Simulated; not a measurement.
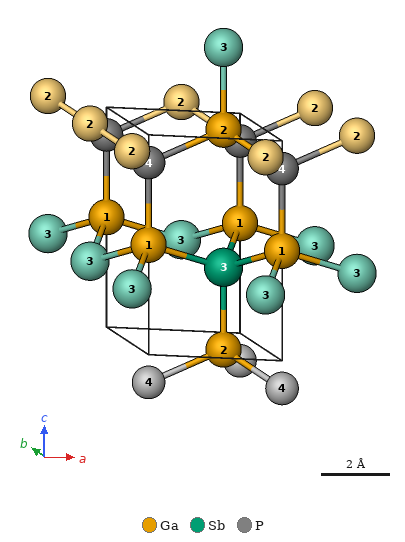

Figure 1. The structure (ball-and-stick view of the cell of the calculation, seen slightly off an axis; neighbours outside the cell are drawn fainter; atoms are numbered from 1 in the order of the input). An atom can appear more than once, as a periodic image. Near neighbours in the periodic cell (some may lie outside the picture): Ga has 1 P at 2.49 Å and 3 Sb at 2.48 Å; Ga has 3 P at 2.48 Å and 1 Sb at 2.49 Å; Sb has 4 Ga at 2.48 to 2.49 Å; P has 4 Ga at 2.48 to 2.49 Å.

## Single-point calculation, with input and output: Ga₂SbP

System: Ga₂SbP (P3m1, 4 atoms in the cell).
Method: DFT PBEsol, scalar-relativistic, plane waves, PAW, no spin polarisation.

Figures and captions count atoms from 1; the log counts them from 0 in places.

## The input
```yaml
crystal:
  lattice:
    - [4.0424290957, 0.0, 0.0]
    - [-2.0212145479, 3.5008462899, 0.0]
    - [0.0, 0.0, 6.6637961543]
  atoms:
    - { symbol: Ga, position: [0.0, 0.0, 0.50005449] }
    - { symbol: Ga, position: [0.6666666667, 0.3333333333, 5.449e-05] }
    - { symbol: Sb, position: [0.6666666667, 0.3333333333, 0.37394551] }
    - { symbol: P, position: [0.0, 0.0, 0.87394551] }
basis:
  ecutwfc: 420
kpoints:
  mp_grid: { grid: [6, 6, 4] }
hamiltonian:
  xc: pbesol
scf:
  occupations: { method: gaussian, width: 0.1 }
output:
  forces: true
  stress: true
  eigenvalues: true
```

Run as:
```bash
dft run input.yaml --threads 2 --pin off --max-ram 7168MiB --backend cpu --events-out ev --progress --plain --runs-dir out
```

## The program's output
```
Engine: dft, x86_64-unknown-linux-gnu
Pseudopotentials: kind: paw
Pseudopotential: Ga, paw, valence charge 13, recommended cutoff 420 eV (normal), Ga.paw
Pseudopotential: Sb, paw, valence charge 15, recommended cutoff 420 eV (normal), Sb.paw
Pseudopotential: P, paw, valence charge 5, recommended cutoff 420 eV (normal), P.paw
Functional definition: PBEsol
  exchange = pbesol_x
  correlation = pbesol_c
Crystal: 4 atoms, lattice volume = 94.306 Å³
Basis set: ecut = 420 eV, 1811 PW (Γ), exchange–correlation on 60×60×90 points (8 copies of the dense FFT grid, shifted against one another)
Bands: 28, of which v1, the nominal top of the filled ones, is band 23 counted from 1 (22 counted from 0)
Symmetry: 6 space group operations
Space group: P3m1 (ITA 156), of the structure as read, at distance tolerance 4.6e-5 Å
k-points: 24 of 144 (time reversal used)
Non-local potential: Ga, projectors of the file, l = 0: 2, l = 1: 2, l = 2: 3, l = 3: 1
Non-local potential: Sb, projectors of the file, l = 0: 2, l = 1: 2, l = 2: 2, l = 3: 2
Non-local potential: P, projectors of the file, l = 0: 2, l = 1: 2, l = 2: 2
PAW form: soft (Blöchl's): semilocal exchange-correlation on the pseudo side does not see the compensation charge
PAW frozen core: Ga, regenerated for the run's functional, and the local potential with it (the file was generated under x = pbe(κ = 0.804, μ = 0.2195149727645171), c = pbe(β = 0.06672455060314922))
PAW frozen core: Sb, regenerated for the run's functional, and the local potential with it (the file was generated under x = pbe(κ = 0.804, μ = 0.2195149727645171), c = pbe(β = 0.06672455060314922))
PAW frozen core: P, regenerated for the run's functional, and the local potential with it (the file was generated under x = pbe(κ = 0.804, μ = 0.2195149727645171), c = pbe(β = 0.06672455060314922))
PAW one-centre angular grid: Ga, 590 points (default); XC on 64 Gauss nodes
PAW one-centre angular grid: Sb, 590 points (default); XC on 64 Gauss nodes
PAW one-centre angular grid: P, 110 points (default); XC on 64 Gauss nodes
Initial density: superposition of atomic densities (neutral atoms: chi_scale 0, normalization atom), corrected by the library's trained network
Initial wavefunctions: pseudopotential atomic-orbital guess
Functional: x = pbesol(κ = 0.804, μ = 0.12345679012345678), c = pbesol(β = 0.046)
SCF iter   1: F=—  HF=-14634.918351 eV  |F-HF|=—  |Δ(HF+E_count)|=         —  Δρ=3.80e-3  dr2=2.81e-2  ethr=1.77e-3  ⟨swp⟩=6.6  Hψ=3183  notcnv=0
preconditioner: auto → Resta (q_TF=auto, 2.421 Å⁻¹)  ε∞=3.7  [insulator: Δε(μ)=0.193 eV  Ē_g=13.900 eV  σ=0.100 eV  W_gap=0.82  n_scr=22 (ndim 8)  ℏωp=22.9 eV  f_vac=0.046  D(μ)=0.09/eV (n_scr^D=0)  ε∞_Penn≈3.7]
SCF iter   2: F=—  HF=-14634.907870 eV  |F-HF|=—  |Δ(HF+E_count)|=   1.05e-2  Δρ=1.67e-3  dr2=4.31e-3  ethr=6.10e-5  ⟨swp⟩=2.5  Hψ=1202  notcnv=0
SCF iter   3: F=—  HF=-14634.906997 eV  |F-HF|=—  |Δ(HF+E_count)|=   8.73e-4  Δρ=4.30e-4  dr2=2.74e-4  ethr=9.37e-6  ⟨swp⟩=2.0  Hψ=1201  notcnv=0
SCF iter   4: F=—  HF=-14634.907026 eV  |F-HF|=—  |Δ(HF+E_count)|=   2.93e-5  Δρ=1.84e-4  dr2=5.58e-5  ethr=5.95e-7  ⟨swp⟩=2.9  Hψ=1218  notcnv=0
SCF iter   5: F=—  HF=-14634.907052 eV  |F-HF|=—  |Δ(HF+E_count)|=   2.56e-5  Δρ=6.14e-5  dr2=4.00e-6  ethr=1.21e-7  ⟨swp⟩=2.5  Hψ=1020  notcnv=0
SCF iter   6: F=—  HF=-14634.907055 eV  |F-HF|=—  |Δ(HF+E_count)|=   2.88e-6  Δρ=3.63e-5  dr2=1.19e-6  ethr=8.69e-9  ⟨swp⟩=2.0  Hψ=1088  notcnv=0
SCF iter   7: F=-14634.907055 eV  HF=-14634.907055 eV  |F-HF|=1.55e-7  |Δ(HF+E_count)|=   3.58e-7  Δρ=8.28e-6  dr2=9.13e-8  ethr=2.17e-10  ⟨swp⟩=9.5  Hψ=3595  notcnv=0
SCF 1 converged in 7 iterations: F = -14634.907055 eV  dr2 = 9.13e-8
  greatest PAW one-centre occupation: 0.996 electrons in one spin orbital (limit 2), on the Sb atom at site 2 (counted from 0), in its partial waves of l = 2
SCF converged after 7 iterations
Free energy (F): -14634.907055 eV
Harris-Foulkes:  -14634.907055 eV  (|F-HF|=1.55e-7)
Internal energy: -14634.906395 eV  (E = F + TS)
E sigma→0 (E₀):  -14634.906725 eV
Entropy (-TS):   -0.000660 eV (-0.165 meV/atom)
Fermi energy:    8.056426 eV
--- Per-component energies (eV) ---
  E_band       = -309.288565
  E_kinetic    = 511.265097
  E_local      = -6301.148083  (includes V_loc(G=0)·N_el)
  E_nonlocal   = 1250.697301
  E_hartree    = 2915.188812
  E_xc         = -336.168943
  E_vxc        = -274.450711  (∫ρ·V_xc dr)
  E_paw        = -8953.700580  (= ΣΔE_a)
  E_vpaw       = -1326.028887  (= ΣTr[D̂ρ^β])
  E_aug_tail   = -0.000238  (compensation charges beyond the density's cutoff)
  E_ewald      = -3723.143670
  E_core_change = 2.103909  (= ΣΔE_core)
  E_smearing   = -0.000660  (= −TS)
  E_closure    = 0.000000  (closes the sum)
  Σ components = -14634.907055   (vs F -14634.907055, Δ=0.00e0)
--- Forces (eV/Å), atoms counted from 1 ---
  atom   1  Ga     0.00000000    -0.00000000     1.79435364
  atom   2  Ga    -0.00000000     0.00000000    -1.81168541
  atom   3  Sb    -0.00000000    -0.00000000     0.14772538
  atom   4  P      0.00000000     0.00000000    -0.13036509
  max |Σ_I F_I| component: 2.85e-5 eV/Å
--- Stress (GPa, compression-positive) ---
        3.106976      -0.000000       0.000000
       -0.000000       3.106976      -0.000000
        0.000000      -0.000000       2.478154
  P = ⅓ Tr σ = 2.8974 GPa (28.974 kbar)
--- Band table (eV; the first three rows and the last of 24) ---
  k-point 0: bands = ["-20.9029", "-20.8908", "-20.8908", "-20.8534", "-20.8534", "-7.2283", "-7.2184", "-7.2184", "-7.1428", "-7.1287", "-7.1287", "-7.0743", "-7.0743", "-7.0322", "-7.0322", "-4.4719", "-2.5547", "1.0689", "6.5146", "6.5146", "7.6227", "7.9697", "7.9697", "8.1110", "9.4104", "10.8758", "10.8758", "11.2522"]
  k-point 1: bands = ["-20.9029", "-20.8908", "-20.8908", "-20.8534", "-20.8534", "-7.2245", "-7.2185", "-7.2185", "-7.1470", "-7.1288", "-7.1288", "-7.0744", "-7.0744", "-7.0321", "-7.0321", "-4.2976", "-2.9922", "1.8654", "5.8393", "6.6408", "6.6408", "7.7334", "7.7334", "8.5985", "10.0546", "11.1256", "11.1256", "11.5468"]
  k-point 2: bands = ["-20.9028", "-20.8908", "-20.8908", "-20.8534", "-20.8534", "-7.2202", "-7.2185", "-7.2185", "-7.1516", "-7.1288", "-7.1288", "-7.0744", "-7.0744", "-7.0320", "-7.0320", "-3.9331", "-3.5661", "3.3634", "3.9707", "6.8403", "6.8403", "7.4349", "7.4349", "8.9142", "9.6779", "11.6301", "11.6301", "11.8337"]
  k-point 23: bands = ["-20.8959", "-20.8908", "-20.8882", "-20.8514", "-20.8512", "-7.2969", "-7.1859", "-7.1804", "-7.1493", "-7.1417", "-7.1058", "-7.0966", "-7.0717", "-7.0337", "-7.0224", "-1.9434", "-1.7125", "0.7806", "1.2202", "3.6732", "4.1017", "5.9347", "6.1732", "9.3936", "10.0207", "11.8418", "12.3790", "13.1543"]
```

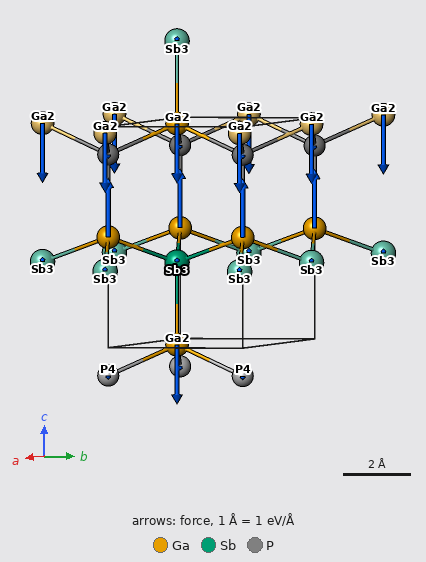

Figure 2. Forces on the atoms as blue arrows (ball-and-stick view of the cell of the calculation, seen at an oblique angle; neighbours outside the cell are drawn fainter; atoms are numbered from 1 in the order of the input). The largest act on Ga2 (1.81 eV/Å); Ga1 (1.79 eV/Å). The geometry is not a stationary point of this energy.

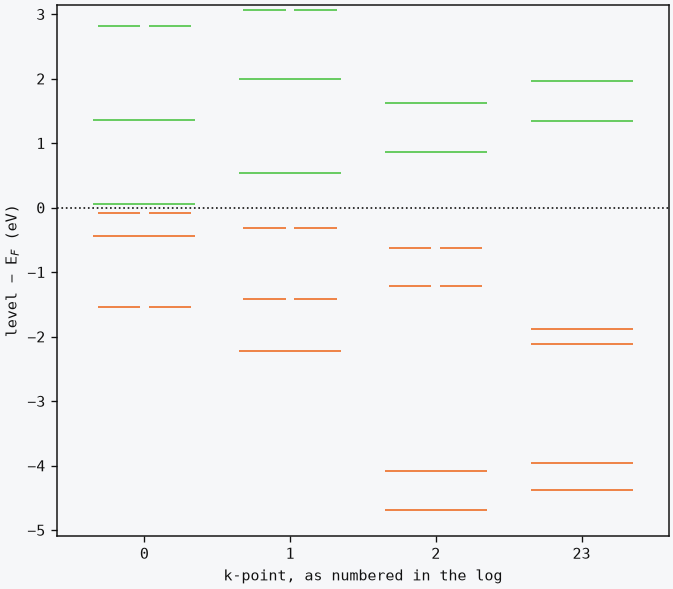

Figure 3. Kohn–Sham levels near the Fermi level (dotted) at the few k-points that the log prints; levels within 0.02 eV of each other stand side by side. Among these points the highest filled and lowest empty levels are 0.14 eV apart, which is the gap on the mesh.

## Key numbers

```tsv
quantity	value
outcome	converged
space group (tolerance 0.01 Å)	P3m1 (156)
electrons treated	46
free energy	−14634.9071 eV
Fermi energy	8.056 eV
gap on the k-point mesh	0.14 eV
pressure	2.90 GPa
largest force (length of the vector)	1.812 eV/Å
hardware	2 threads of Intel Xeon @ 2.50GHz (Skylake/Cascade Lake), 192 GiB of memory available, shared host
wall time	5.5 s (CPU time 9.9 s)
peak memory	0.41 GiB
```
